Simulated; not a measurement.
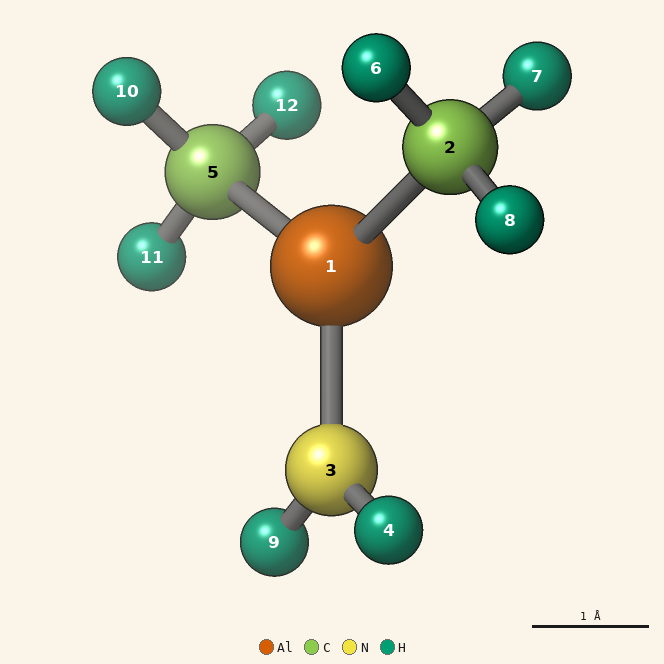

Orthographic view. Distant atoms are faded towards the background colour. The geometry was computed by an optimisation with PBE0-D4/def2-TZVP.

Give the geometry as a Z-matrix, atoms in numerical order, with these reference atoms: 2 to 1; 3 to 1, 2; 4 to 3, 1, 2; 5 to 1, 3, 4; 6 to 2, 1, 3; 7 to 2, 6, 1; 8 to 2, 7, 6; 9 to 3, 4, 1; 10 to 5, 1, 3; 11 to 5, 10, 1; 12 to 5, 11, 10.

```
Al 
C    1   1.954
N    1   1.774   2   118.4
H    3   1.007   1   125.0   2    -0.1
C    1   1.954   3   118.4   4   179.9
H    2   1.095   1   111.2   3  -120.4
H    2   1.095   6   106.3   1   121.2
H    2   1.093   7   107.5   6  -114.9
H    3   1.007   4   110.0   1   179.9
H    5   1.095   1   111.2   3   122.2
H    5   1.093  10   107.6   1   123.9
H    5   1.095  11   107.5  10  -114.1
```

The PBE0-D4/def2-TZVP run behind this (12 atoms in its input) needed 44 s of wall time on 4 threads of Intel Xeon Platinum 8488C. The host was shared, and the program was a development build.
